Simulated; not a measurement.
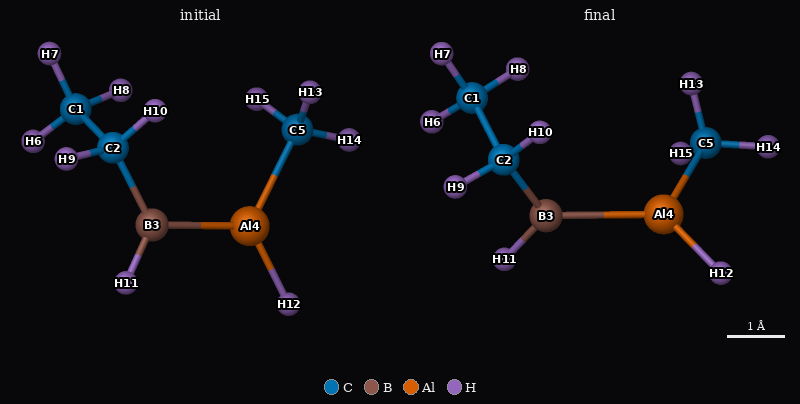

The structure of C$_{3}$H$_{10}$AlB (coarse preliminary run) before (left) and after (right) a relaxation, at one scale.

Style: ball-and-stick. Shown at a tilt.

The start comes from a force field.

Theory: RKS PBE-D4/def2-SVP.

The input:
```yaml
crystal:
  periodic: [false, false, false]
  atoms:
    - {symbol: C, position_ang: [0.024800, 0.539700, 1.870400]}
    - {symbol: C, position_ang: [1.188200, 0.104200, 1.069900]}
    - {symbol: B, position_ang: [0.832800, -1.205900, 0.215100]}
    - {symbol: Al, position_ang: [-0.279000, -1.125800, -1.446400]}
    - {symbol: C, position_ang: [-1.183100, 0.579400, -2.009600]}
    - {symbol: H, position_ang: [-0.368900, -0.190000, 2.558200]}
    - {symbol: H, position_ang: [0.277100, 1.486000, 2.453500]}
    - {symbol: H, position_ang: [-0.815300, 0.873800, 1.166300]}
    - {symbol: H, position_ang: [2.021300, -0.101900, 1.820600]}
    - {symbol: H, position_ang: [1.531300, 0.909700, 0.403100]}
    - {symbol: H, position_ang: [1.407000, -2.219500, 0.507700]}
    - {symbol: H, position_ang: [-0.564800, -2.442400, -2.303100]}
    - {symbol: H, position_ang: [-0.438900, 1.368600, -2.174200]}
    - {symbol: H, position_ang: [-1.783700, 0.449300, -2.912600]}
    - {symbol: H, position_ang: [-1.870500, 0.924000, -1.189500]}
basis:
  gaussian: {orbitals: def2-SVP}
hamiltonian: {xc: pbe, dispersion: d4}
relax: {f_tol: 0.03, max_steps: 200}
```

Launched with:
```bash
dft run in.yaml --threads 4 --pin off --events-out ev --progress --plain --max-ram 10444MiB
```

### Describe what moved and what it gained.

Over 21 geometry steps the energy falls by 0.572 eV. Largest force component: 2.9 eV/Å at the start, 0.012 eV/Å at the end. The largest move after the best rigid fit is that of H12, 1.58 Å. Largest moves by element: H 1.58 Å, C 0.53 Å, Al 0.40 Å, B 0.36 Å. Among the contacts that change: B3–Al4 2.001 → 2.132 Å, C1–C2 1.478 → 1.554 Å, C1–H8 1.146 → 1.111 Å, C1–H6 1.077 → 1.109 Å. Bond angles that change, for instance: C1–C2–B3 110.8° → 103.4°, B3–C2–H10 110.1° → 115.3°, C2–B3–Al4 122.2° → 126.5°. Among other motions, groups turn about B3–Al4 by about 85°, C2–B3 by about 30°.

Time and hardware: the run behind this (15 atoms in its input) took 34 s on 4 threads of Arm Neoverse V1. The host was shared with other jobs. The program was a development build.
